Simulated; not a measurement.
# Dielectric response of CdF2 (110) films, part 2 of 4

How well do thin fluorite CdF2 (110) films screen a perpendicular field?

Plane-wave DFT, LDA, built-in PAW.

So far. Step 2 (Relaxing the slab, 12 atoms, units 4): The gap is 2.89 eV, with the valence edge 7.73 eV and the conduction edge 4.84 eV under the upper vacuum level.

## Step 3: Atoms held, 12 atoms, units 4, field 0.1 V/Å

A sawtooth potential applies the field, turning back in the middle of the vacuum. With the dipole correction the typed value is the field outside the slab. The induced dipole is small, so the SCF threshold is tight.

Contents of input.yaml:

```yaml
crystal:
  lattice:
    - [3.81130555, 0.0, 0.0]
    - [0.0, 5.39, 0.0]
    - [0.0, 0.0, 23.7169583259]
  atoms:
    - { symbol: Cd, position: [0.5, 0.5, 0.3917326758] }
    - { symbol: F, position: [0.0, 0.732021631, 0.3827634684] }
    - { symbol: F, position: [0.0, 0.267978369, 0.3827634684] }
    - { symbol: Cd, position: [0.0, 0.0, 0.4560053305] }
    - { symbol: F, position: [0.5, 0.2425597365, 0.4636781528] }
    - { symbol: F, position: [0.5, 0.7574402635, 0.4636781528] }
    - { symbol: Cd, position: [0.5, 0.5, 0.5439948558] }
    - { symbol: F, position: [0.0, 0.7425594051, 0.5363223423] }
    - { symbol: F, position: [0.0, 0.2574405949, 0.5363223423] }
    - { symbol: Cd, position: [0.0, 0.0, 0.6082672121] }
    - { symbol: F, position: [0.5, 0.232021393, 0.6172359993] }
    - { symbol: F, position: [0.5, 0.767978607, 0.6172359993] }
kpoints:
  mp_grid: { grid: [8, 6, 1] }
hamiltonian:
  xc: lda
scf:
  occupations: { method: fixed }
  convergence: { dr2_threshold: 1.0e-10 }
efield:
  axis: 3
  dipole_correction: true
  ramp_position: 0.97
  ramp_width: 0.06
  amplitude: 0.1
output:
  write_potential: true
  write_density: true
  volumetric_format: npy
```

The run is started by

```console
$ dft run input.yaml --threads 4 --pin off --max-ram 8192MiB --backend cpu --events-out ev --progress --plain --runs-dir out
```

Numbers of over 12 decimals in the logs are rounded to 6 here.

The program printed:

```text
[...]
Crystal: 12 atoms, lattice volume = 487.216 Å³
Basis set: ecut = 420 eV, 9461 PW (Γ)
Bands: 82, of which v1, the nominal top of the filled ones, is band 68 counted from 1 (67 counted from 0)
Symmetry: 4 space group operations
k-points: 20 of 48
[...]
SCF iter   1: F=—  HF=-38829.791406 eV  |F-HF|=—  |Δ(HF+E_count)|=         —  Δρ=6.13e-2  dr2=1.92e1  ethr=3.10e-3  p=0.083 e·Å  D=3.07e-2 V/Å  ΔV_dip=-0.73 eV  dr2_dipole=9.43e-4  V_vac-E_F(+/−)=10.60/9.18 eV  ⟨swp⟩=5.0  Hψ=5443  notcnv=0  defer=240
[...]
SCF iter  13: F=-38823.430589 eV  HF=-38823.430589 eV  |F-HF|=1.02e-10  |Δ(HF+E_count)|=  1.02e-10  Δρ=8.84e-8  dr2=1.47e-11  ethr=1.00e-12  p=0.057 e·Å  D=2.13e-2 V/Å  ΔV_dip=-0.51 eV  dr2_dipole=4.16e-15  V_vac-E_F(+/−)=8.46/6.81 eV  ⟨swp⟩=2.1  Hψ=3082  notcnv=0
SCF 1 converged in 13 iterations: F = -38823.430589 eV  dr2 = 1.47e-11
[...]
SCF converged after 13 iterations
[...]
Free energy (F): -38823.430589 eV
[...]
Internal energy: -38823.430589 eV  (E = F + TS)
E sigma→0 (E₀):  -38823.430589 eV
Fermi energy:    -3.178404 eV
Dipole field:    D = 0.021309 V/Å  (p = 0.057374 e·Å, saw-weighted, corrected)
Work function:   not extracted (applied field tilts the vacuum); planar V_es + V_field profile in the machine report
[...]
--- Band table (eV; the first three rows and the last of 20) ---
  k-point 0: bands = [... 64 lower, -3.6594, -3.5435, -3.4851, -3.3833, -0.3685, 0.5991, 2.4053, 3.9465, ... 10 higher]
  k-point 1: bands = [... 64 lower, -3.6749, -3.6634, -3.4991, -3.4907, -0.0920, 0.7646, 2.4742, 3.7959, ... 10 higher]
  k-point 2: bands = [... 64 lower, -3.7551, -3.7030, -3.6828, -3.5254, 0.5421, 1.1199, 2.5553, 3.0563, ... 10 higher]
  k-point 19: bands = [... 64 lower, -3.8908, -3.8607, -3.5984, -3.5309, 2.7090, 2.9397, 4.0245, 4.0860, ... 10 higher]
```

Wall time 31 s (4 threads of Arm Neoverse V1, shared host); peak memory 1.5 GiB; 2 min of CPU time.

This step gave:

| Item | Value |
| --- | --- |
| gap on the k-mesh | 2.810 eV |
| dipole along the normal | 0.05737 e·Å |

The dipole is 0.0574 e·Å, and the gap on the mesh 2.810 eV.

## Step 4: Single point, 12 atoms, units 4, field -0.1 V/Å

input.yaml, as its differences from that of step 3:

```diff
@@ -30,3 +30,3 @@
   ramp_width: 0.06
-  amplitude: 0.1
+  amplitude: -0.1
 output:
```

The program printed:

```text
[...]
Crystal: 12 atoms, lattice volume = 487.216 Å³
Basis set: ecut = 420 eV, 9461 PW (Γ)
Bands: 82, of which v1, the nominal top of the filled ones, is band 68 counted from 1 (67 counted from 0)
Symmetry: 4 space group operations
k-points: 20 of 48
[...]
k-point 0: bands = [... 64 lower, -3.6594, -3.5435, -3.4851, -3.3833, -0.3685, 0.5991, 2.4053, 3.9455, ... 10 higher]
  k-point 1: bands = [... 64 lower, -3.6749, -3.6634, -3.4991, -3.4907, -0.0920, 0.7646, 2.4742, 3.7959, ... 10 higher]
  k-point 2: bands = [... 64 lower, -3.7551, -3.7030, -3.6828, -3.5254, 0.5421, 1.1199, 2.5553, 3.0563, ... 10 higher]
  k-point 19: bands = [... 64 lower, -3.8908, -3.8607, -3.5984, -3.5309, 2.7090, 2.9397, 4.0246, 4.0859, ... 10 higher]
[key lines of the parts left out:]
SCF converged after 13 iterations
Free energy (F): -38823.430589 eV
Fermi energy:    -3.178423 eV
Dipole field:    D = -0.021308 V/Å  (p = -0.057372 e·Å, saw-weighted, corrected)
```

Wall time 30 s (4 threads); peak memory 1.5 GiB.

The dipole is -0.0574 e·Å, and the gap on the mesh 2.810 eV.

## Step 5: Response with the atoms held, 12 atoms, units 4

This step: plane-wave DFT, LDA, built-in PAW; response to a field along the normal, atoms held.

The two fields give this film's response with the atoms held: the electronic part.

Numbers from this step:

| Quantity | Value |
| --- | --- |
| equivalent conductor thickness p/(ε₀AE) | 5.054 Å |
| distance between the outer atoms | 5.561 Å |
| thickness | 7.623 Å |

Local field over the applied field, running mean. From the potentials at -0.1 and 0.1 V/Å; running mean over 1.906 Å, taken twice. Table of local field over applied field by z:

| z (Å) | local field over applied field |
| --- | --- |
| 5 | 0.999 |
| 6 | 0.991 |
| 7 | 0.920 |
| 8 | 0.696 |
| 9 | 0.435 |
| 10 | 0.330 |
| 11 | 0.337 |
| 12 | 0.346 |
| 13 | 0.332 |
| 14 | 0.342 |
| 15 | 0.497 |
| 16 | 0.773 |
| 17 | 0.953 |
| 18 | 0.996 |
| 19 | 1.000 |

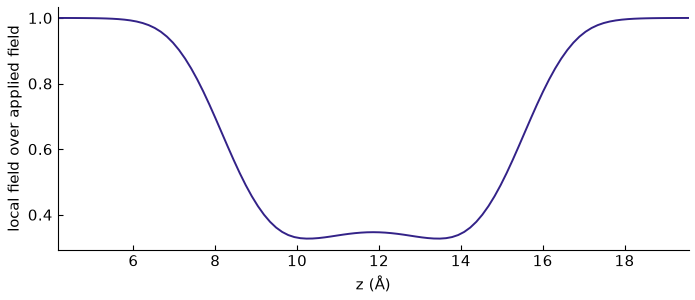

Local field over applied field, plotted against z.

The induced electron density oscillates, so the rows of the table below give means over windows of 1 Å about each position, cut where the curve ends. Its maxima inside the range that stand out by 2 % of the span (Å: e/Å³ per V/Å): 8.4: 0.00368, 9.2: 8.0e-4, 10.4: 0.00130, 11.1: -9.5e-5, 12.2: 0.00146, 12.9: 5.3e-4, 13.9: 0.00135, 14.7: -3.8e-4. Its minima: 9.0: 3.8e-4, 9.8: -0.00135, 10.8: -5.4e-4, 11.6: -0.00146, 12.6: 9.5e-5, 13.3: -0.00130, 14.5: -8.1e-4, 15.3: -0.00368.

Electrons, planar mean, per unit field. Induced electron density against z; means over each step:

| z (Å) | induced electron density (e/Å³ per V/Å) |
| --- | --- |
| 5 | 1.9e-6 |
| 6 | 3.1e-5 |
| 7 | 3.9e-4 |
| 8 | 0.00246 |
| 9 | 0.00110 |
| 10 | -1.6e-4 |
| 11 | -3.3e-4 |
| 12 | 2.9e-4 |
| 13 | -2.7e-4 |
| 14 | 4.4e-4 |
| 15 | -0.00206 |
| 16 | -0.00169 |
| 17 | -2.0e-4 |
| 18 | -1.4e-5 |
| 19 | -8.7e-7 |

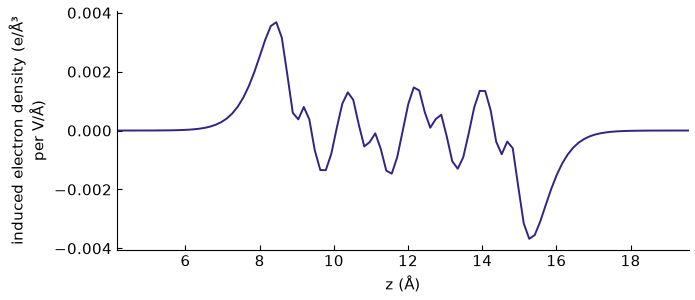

Induced electron density against z.

By hand: between -0.1 and 0.1 V/Å the dipole changes by 0.1147 e·Å, a slope of 0.5737 e·Å²/V. A perfect conductor of thickness t has p = ε₀AEt, so t = 180.95 × 0.5737 / 20.543 = 5.05 Å (e/ε₀ = 180.95 V·Å, A in Å²).

The induced dipole is that of a conductor 5.05 Å thick.

## Step 6: Relaxing in the field, 12 atoms, field 0.05 V/Å

This step: plane-wave DFT, LDA, built-in PAW.

Now the atoms may follow the field. A weak field makes forces of meV/Å to tens of meV/Å, so the force tolerance is set well below the usual one.

input.yaml, as its differences from that of step 4:

```diff
@@ -30,3 +30,6 @@
   ramp_width: 0.06
-  amplitude: -0.1
+  amplitude: 0.05
+relax:
+  f_tol: 0.0006
+  max_steps: 70
 output:
```

The program printed:

```text
[...]
Crystal: 12 atoms, lattice volume = 487.216 Å³
Basis set: ecut = 420 eV, 9461 PW (Γ)
Bands: 82, of which v1, the nominal top of the filled ones, is band 68 counted from 1 (67 counted from 0)
Symmetry: 4 space group operations
k-points: 20 of 48
[...]
SCF iter   1: F=—  HF=-38829.787911 eV  |F-HF|=—  |Δ(HF+E_count)|=         —  Δρ=6.14e-2  dr2=1.93e1  ethr=3.10e-3  p=0.041 e·Å  D=1.53e-2 V/Å  ΔV_dip=-0.36 eV  dr2_dipole=2.37e-4  V_vac-E_F(+/−)=10.26/9.54 eV  ⟨swp⟩=5.0  Hψ=5211  notcnv=0  defer=240
[...]
SCF iter  13: F=-38823.428437 eV  HF=-38823.428437 eV  |F-HF|=1.82e-10  |Δ(HF+E_count)|=  8.73e-11  Δρ=7.32e-8  dr2=9.90e-12  ethr=1.00e-12  p=0.029 e·Å  D=1.07e-2 V/Å  ΔV_dip=-0.25 eV  dr2_dipole=8.55e-15  V_vac-E_F(+/−)=8.10/7.27 eV  ⟨swp⟩=6.0  Hψ=7584  notcnv=0
SCF 1 converged in 13 iterations: F = -38823.428437 eV  dr2 = 9.90e-12
[...]
relax step   1: F+E_penalty+E_count = -38823.42843750 eV  Δ(F+E_penalty+E_count) = +0.000e0 eV  max|allowed force component| = 4.131e-2 eV/Å  Δτ_max = 0.0000 Å  (13 SCF iters, accepted)
[...]
SCF iter   8: F=-38823.428673 eV  HF=-38823.428673 eV  |F-HF|=2.69e-10  |Δ(HF+E_count)|=  2.55e-10  Δρ=1.97e-7  dr2=9.71e-11  ethr=1.00e-12  p=0.038 e·Å  D=1.40e-2 V/Å  ΔV_dip=-0.33 eV  dr2_dipole=3.87e-13  V_vac-E_F(+/−)=8.09/7.33 eV  ⟨swp⟩=7.0  Hψ=7971  notcnv=0
SCF 2 converged in 8 iterations: F = -38823.428673 eV  dr2 = 9.71e-11
relax step   2: F+E_penalty+E_count = -38823.42867265 eV  Δ(F+E_penalty+E_count) = -2.352e-4 eV  max|allowed force component| = 7.187e-3 eV/Å  Δτ_max = 0.0028 Å  (8 SCF iters, accepted)
SCF iter   1: F=—  HF=-38823.428980 eV  |F-HF|=—  |Δ(HF+E_count)|=         —  Δρ=2.66e-5  dr2=8.41e-6  ethr=7.47e-8  p=0.038 e·Å  D=1.40e-2 V/Å  ΔV_dip=-0.33 eV  dr2_dipole=6.96e-7  V_vac-E_F(+/−)=8.09/7.33 eV  ⟨swp⟩=2.0  Hψ=2587  notcnv=0  defer=216
[...]
SCF iter   7: F=-38823.428679 eV  HF=-38823.428679 eV  |F-HF|=2.91e-11  |Δ(HF+E_count)|=  1.02e-10  Δρ=8.75e-8  dr2=1.86e-11  ethr=1.00e-12  p=0.038 e·Å  D=1.42e-2 V/Å  ΔV_dip=-0.34 eV  dr2_dipole=4.89e-13  V_vac-E_F(+/−)=8.09/7.34 eV  ⟨swp⟩=6.5  Hψ=7639  notcnv=0
SCF 3 converged in 7 iterations: F = -38823.428679 eV  dr2 = 1.86e-11
relax step   3: F+E_penalty+E_count = -38823.42867858 eV  Δ(F+E_penalty+E_count) = -5.924e-6 eV  max|allowed force component| = 8.420e-4 eV/Å  Δτ_max = 0.0005 Å  (7 SCF iters, accepted)
SCF iter   1: F=—  HF=-38823.428679 eV  |F-HF|=—  |Δ(HF+E_count)|=         —  Δρ=2.75e-6  dr2=4.16e-8  ethr=8.43e-10  p=0.038 e·Å  D=1.42e-2 V/Å  ΔV_dip=-0.34 eV  dr2_dipole=1.70e-10  V_vac-E_F(+/−)=8.09/7.34 eV  ⟨swp⟩=3.0  Hψ=4215  notcnv=0  defer=195
[...]
SCF iter   4: F=-38823.428679 eV  HF=-38823.428679 eV  |F-HF|=2.91e-11  |Δ(HF+E_count)|=  1.38e-10  Δρ=1.63e-7  dr2=8.65e-11  ethr=1.00e-12  p=0.038 e·Å  D=1.42e-2 V/Å  ΔV_dip=-0.34 eV  dr2_dipole=5.28e-13  V_vac-E_F(+/−)=8.09/7.34 eV  ⟨swp⟩=7.0  Hψ=8271  notcnv=0
SCF 4 converged in 4 iterations: F = -38823.428679 eV  dr2 = 8.65e-11
relax step   4: F+E_penalty+E_count = -38823.42867872 eV  Δ(F+E_penalty+E_count) = -1.431e-7 eV  max|allowed force component| = 3.404e-4 eV/Å  Δτ_max = 0.0001 Å  (4 SCF iters, accepted)
NSCF: frozen V_eff on 20 k-points
the band table was solved once a step of the walk had ended and its energy, with any forces and stress, was formed, with the checks that follow a solve (9192 applications of the Hamiltonian). They found nothing against the state; the energy, forces and stress were not computed again (output.eigenvalues in the input reference)
[...]
SCF converged after 4 iterations
[...]
Free energy (F): -38823.428679 eV
[...]
Internal energy: -38823.428679 eV  (E = F + TS)
E sigma→0 (E₀):  -38823.428679 eV
Fermi energy:    -3.249051 eV
Dipole field:    D = 0.014208 V/Å  (p = 0.038255 e·Å, saw-weighted, corrected)
Work function:   not extracted (applied field tilts the vacuum); planar V_es + V_field profile in the machine report
[...]
--- Forces (eV/Å), atoms counted from 1 ---
  atom   1  Cd     0.00000000     0.00000000    -0.00012914
  atom   2  F      0.00000000    -0.00006255    -0.00004232
  atom   3  F      0.00000000     0.00006255    -0.00004232
  atom   4  Cd     0.00000000     0.00000000    -0.00015234
  atom   5  F      0.00000000    -0.00019897     0.00002548
  atom   6  F      0.00000000     0.00019897     0.00002548
  atom   7  Cd     0.00000000     0.00000000     0.00034080
  atom   8  F      0.00000000    -0.00003538     0.00018237
  atom   9  F      0.00000000     0.00003538     0.00018237
  atom  10  Cd     0.00000000     0.00000000    -0.00025926
  atom  11  F      0.00000000     0.00007709    -0.00006340
  atom  12  F      0.00000000    -0.00007709    -0.00006340
  max |Σ_I F_I| component: 4.31e-6 eV/Å
--- Band table (eV; the first three rows and the last of 20) ---
  k-point 0: bands = [... 64 lower, -3.5922, -3.5597, -3.4947, -3.4369, -0.3613, 0.5946, 2.4063, 4.0127, ... 10 higher]
  k-point 1: bands = [... 64 lower, -3.6401, -3.6064, -3.5731, -3.5251, -0.0832, 0.7587, 2.4747, 3.7949, ... 10 higher]
  k-point 2: bands = [... 64 lower, -3.7589, -3.6986, -3.6327, -3.5983, 0.5578, 1.1072, 2.5560, 3.0537, ... 10 higher]
  k-point 19: bands = [... 64 lower, -3.9034, -3.8962, -3.5725, -3.5621, 2.8037, 2.8477, 4.0491, 4.0587, ... 10 higher]
--- Relaxed structure (4 steps of the walk, 4 accepted, 0 SCFs on fresh bases) ---
  F+E_penalty+E_count = -38823.42867872 eV   max|allowed force component| = 3.404e-4 eV/Å
  atoms:
    - { symbol: Cd, position: [0.500000, 0.500000, 0.391837] }
    - { symbol: F, position: [0, 0.732073, 0.382686] }
    - { symbol: F, position: [0, 0.267927, 0.382686] }
    - { symbol: Cd, position: [0, 0, 0.456073] }
    - { symbol: F, position: [0.500000, 0.242441, 0.463657] }
    - { symbol: F, position: [0.500000, 0.757559, 0.463657] }
    - { symbol: Cd, position: [0.500000, 0.500000, 0.544085] }
    - { symbol: F, position: [0, 0.742588, 0.536303] }
    - { symbol: F, position: [0, 0.257412, 0.536303] }
    - { symbol: Cd, position: [0, 0, 0.608356] }
    - { symbol: F, position: [0.500000, 0.231920, 0.617180] }
    - { symbol: F, position: [0.500000, 0.768080, 0.617180] }
```

Run time: 65 s. Hardware: 4 threads; peak memory 1.2 GiB.

No atom moved by 0.005 Å in the relaxation.

Numbers from this step:

```
gap on the k-mesh       : 2.888 eV
dipole along the normal : 0.03826 e·Å
```

The relaxation took 4 steps and lowered the energy by 2.4e-4 eV; the largest force on the free atoms ends at 3.4e-4 eV/Å.

The dipole is 0.0383 e·Å, and the gap on the mesh 2.888 eV.

## Step 7: Relaxing in the field, 12 atoms, field -0.05 V/Å

The opposite sign, again from the field-free geometry; the difference of the two cancels what relaxes without a field.

input.yaml, as its differences from that of step 6:

```diff
@@ -30,3 +30,3 @@
   ramp_width: 0.06
-  amplitude: 0.05
+  amplitude: -0.05
 relax:
```

The program printed:

```text
[...]
Crystal: 12 atoms, lattice volume = 487.216 Å³
Basis set: ecut = 420 eV, 9461 PW (Γ)
Bands: 82, of which v1, the nominal top of the filled ones, is band 68 counted from 1 (67 counted from 0)
Symmetry: 4 space group operations
k-points: 20 of 48
[...]
- { symbol: F, position: [0.500000, 0.242587, 0.463698] }
    - { symbol: F, position: [0.500000, 0.757413, 0.463698] }
    - { symbol: Cd, position: [0.500000, 0.500000, 0.543927] }
    - { symbol: F, position: [0, 0.742441, 0.536344] }
    - { symbol: F, position: [0, 0.257559, 0.536344] }
    - { symbol: Cd, position: [0, 0, 0.608164] }
    - { symbol: F, position: [0.500000, 0.232073, 0.617314] }
    - { symbol: F, position: [0.500000, 0.767927, 0.617314] }
[key lines of the parts left out:]
SCF converged after 4 iterations
Free energy (F): -38823.428678 eV
Fermi energy:    -3.249054 eV
Dipole field:    D = -0.014203 V/Å  (p = -0.038242 e·Å, saw-weighted, corrected)
```

Run time: 64 s. Hardware: 4 threads; peak memory 1.2 GiB.

Hardly anything moved in the relaxation; the energy changed by under 0.2 meV an atom.

The relaxation took 4 steps and lowered the energy by 2.4e-4 eV; the largest force on the free atoms ends at 3.4e-4 eV/Å.

The dipole is -0.0382 e·Å, and the gap on the mesh 2.888 eV.

## Step 8: Response with the atoms relaxed, 12 atoms, units 4

This step: plane-wave DFT, LDA, built-in PAW; response to a field along the normal, atoms relaxed.

The two relaxed runs give the static response.

This step gave:

```yaml
equivalent_conductor_thickness_p_eps_0ae: 6.738 Å
```

Local field over the applied field, running mean. From the potentials at -0.05 and 0.05 V/Å; running mean over 1.906 Å, taken twice. Table of local field over applied field by z:

| z (Å) | local field over applied field |
| --- | --- |
| 5 | 0.999 |
| 6 | 0.992 |
| 7 | 0.892 |
| 8 | 0.636 |
| 9 | 0.267 |
| 10 | 0.0153 |
| 11 | 0.107 |
| 12 | 0.219 |
| 13 | 0.0683 |
| 14 | 0.0398 |
| 15 | 0.356 |
| 16 | 0.734 |
| 17 | 0.944 |
| 18 | 0.996 |
| 19 | 1.000 |

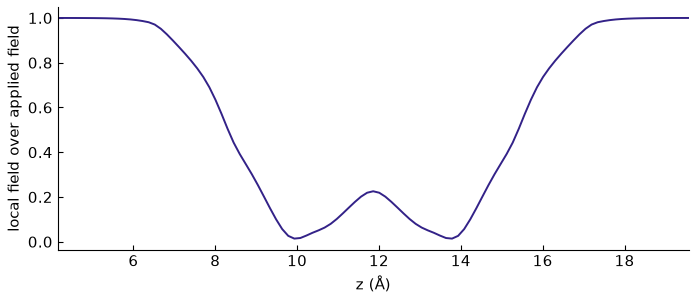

Local field over applied field against z.

The induced dipole is that of a conductor 6.74 Å thick.

## Step 9: Relaxing the slab, 18 atoms, units 6

This step: plane-wave DFT, LDA, built-in PAW.

System of this step: CdF2 (110), 6 units. The cell holds 18 atoms: 6 Cd and 12 F. Cell: a = 3.811 Å, b = 5.390 Å, c = 27.528 Å, α = 90.0°, β = 90.0°, γ = 90.0°. It derives from CdF2 (fluorite CdF2). Vacuum lies along c.

The next thickness, treated alike, so that differences show the interior and the faces cancel.

Contents of input.yaml:

```yaml
crystal:
  lattice:
    - [3.81130555, 0.0, 0.0]
    - [0.0, 5.39, 0.0]
    - [0.0, 0.0, 27.5282638765]
  atoms:
    - { symbol: Cd, position: [0.5, 0.5, 0.3269367091] }
    - { symbol: F, position: [0.0, 0.75, 0.3269367091] }
    - { symbol: F, position: [0.0, 0.25, 0.3269367091] }
    - { symbol: Cd, position: [0.0, 0.0, 0.3961620255] }
    - { symbol: F, position: [0.5, 0.25, 0.3961620255] }
    - { symbol: F, position: [0.5, 0.75, 0.3961620255] }
    - { symbol: Cd, position: [0.5, 0.5, 0.4653873418] }
    - { symbol: F, position: [0.0, 0.75, 0.4653873418] }
    - { symbol: F, position: [0.0, 0.25, 0.4653873418] }
    - { symbol: Cd, position: [0.0, 0.0, 0.5346126582] }
    - { symbol: F, position: [0.5, 0.25, 0.5346126582] }
    - { symbol: F, position: [0.5, 0.75, 0.5346126582] }
    - { symbol: Cd, position: [0.5, 0.5, 0.6038379745] }
    - { symbol: F, position: [0.0, 0.75, 0.6038379745] }
    - { symbol: F, position: [0.0, 0.25, 0.6038379745] }
    - { symbol: Cd, position: [0.0, 0.0, 0.6730632909] }
    - { symbol: F, position: [0.5, 0.25, 0.6730632909] }
    - { symbol: F, position: [0.5, 0.75, 0.6730632909] }
kpoints:
  mp_grid: { grid: [8, 6, 1] }
hamiltonian:
  xc: lda
scf:
  occupations: { method: fixed }
  convergence: { dr2_threshold: 1.0e-09 }
efield:
  axis: 3
  dipole_correction: true
  ramp_position: 0.97
  ramp_width: 0.06
relax:
  f_tol: 0.003
  max_steps: 100
output:
  eigenvalues: true
  write_potential: true
  write_density: true
  volumetric_format: npy
  elf: true
```

The program printed:

```text
[...]
Crystal: 18 atoms, lattice volume = 565.511 Å³
Basis set: ecut = 420 eV, 11023 PW (Γ)
Bands: 123, of which v1, the nominal top of the filled ones, is band 102 counted from 1 (101 counted from 0)
Symmetry: 4 space group operations
k-points: 20 of 48
[...]
- { symbol: F, position: [0.500000, 0.752477, 0.534148] }
    - { symbol: Cd, position: [0.500000, 0.500000, 0.603392] }
    - { symbol: F, position: [0, 0.742694, 0.598404] }
    - { symbol: F, position: [0, 0.257306, 0.598404] }
    - { symbol: Cd, position: [0, 0.0, 0.660620] }
    - { symbol: F, position: [0.500000, 0.232396, 0.667437] }
    - { symbol: F, position: [0.500000, 0.767604, 0.667437] }
[key lines of the parts left out:]
SCF converged after 9 iterations
Free energy (F): -58236.071637 eV
Fermi energy:    -1.903235 eV
Dipole field:    D = -0.000002 V/Å  (p = -0.000007 e·Å, saw-weighted, corrected)
Work function:   Φ+ = 7.6696 eV   Φ− = 7.6697 eV
```

Wall time 4.8 min (4 threads); peak memory 2.1 GiB; 19 min of CPU time.

The steps of the relaxation:

| step | energy less that of the first step (eV) | largest force component (eV/Å) |
| --- | --- | --- |
| 1 | 0.0000 | 1.4853 |
| 2 | -0.4692 | 0.2597 |
| 3 | -0.5661 | 0.1525 |
| 4 | -0.5780 | 0.0293 |
| 5 | -0.5727 | 0.1734 |
| 6 | -0.5783 | 0.0022 |

Relaxation step 5 was tried and not accepted.

The run keeps the 4 symmetry operations that it works with, so distortions that break them were not tested.

The atoms that moved most (Å):

| atom | dx | dy | dz | length |
| --- | --- | --- | --- | --- |
| Cd1 | 0.000 | 0.000 | 0.343 | 0.343 |
| Cd16 | 0.000 | 0.000 | -0.343 | 0.343 |
| F2 | 0.000 | -0.095 | 0.155 | 0.182 |
| F3 | 0.000 | 0.095 | 0.155 | 0.182 |
| F17 | 0.000 | -0.095 | -0.155 | 0.182 |
| F18 | 0.000 | 0.095 | -0.155 | 0.182 |
| F15 | 0.000 | 0.039 | -0.150 | 0.155 |
| F14 | 0.000 | -0.039 | -0.150 | 0.155 |

The relaxation took 6 steps and lowered the energy by 0.58 eV; the largest force on the free atoms ends at 0.0022 eV/Å.

The gap is 2.84 eV, with the valence edge 7.67 eV and the conduction edge 4.83 eV under the upper vacuum level.

[end of part 2 of 4]

[Logs are printed without paths, hosts, clocks, repeated set-up lines and the standing remarks that a program may print on its own settings, such as how far it seeks lower states.]

[Hosts, paths, dates, database ids (printed as entryN), source tags and the programs' standing remarks are cut or masked in the printed files.]

[Maps of the electrostatic potential energy from the program leave out the sawtooth potential of an applied field or a dipole correction, so their vacuum need not be flat; planar profiles and work functions include it.]
